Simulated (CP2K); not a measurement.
# O 1s spectrum of furan

Furan (C₄H₄O) as a free molecule: its O 1s excitations, computed by linear-response time-dependent DFT in CP2K (PBE with 45 % exact exchange, aug-cc-pVDZ basis) at a relaxed geometry; the core level is corrected by the GW2X method. Each line is drawn as a Gaussian of 0.4 eV full width. The dashed line marks the ionisation threshold.

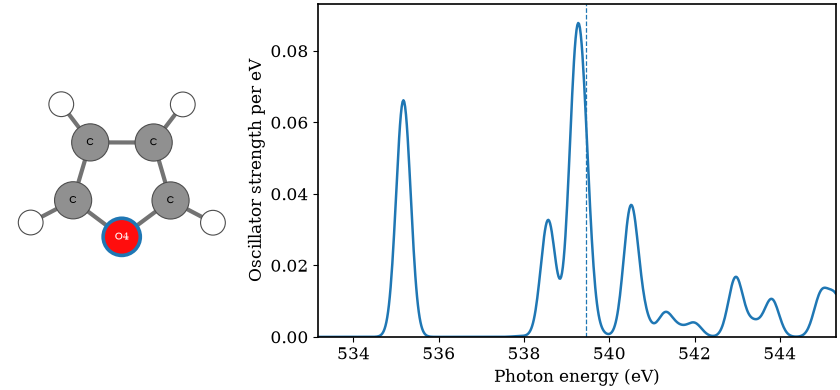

The first maximum lies at 535.2 eV, 4.3 eV below the threshold at 539.4 eV. Measured lines are widened by vibrations, which aren't included, and lines and thresholds may lie up to about 3 eV away. Above the threshold the continuum is cut into single lines by the finite basis, so their positions mean little.

The run (CP2K, core-level spectrum, PBEh(45%), all-electron, C4H4O, 9 atoms, basis aug-cc-pVDZ) took 18 s on 2 threads of Arm Neoverse V1, shared host.
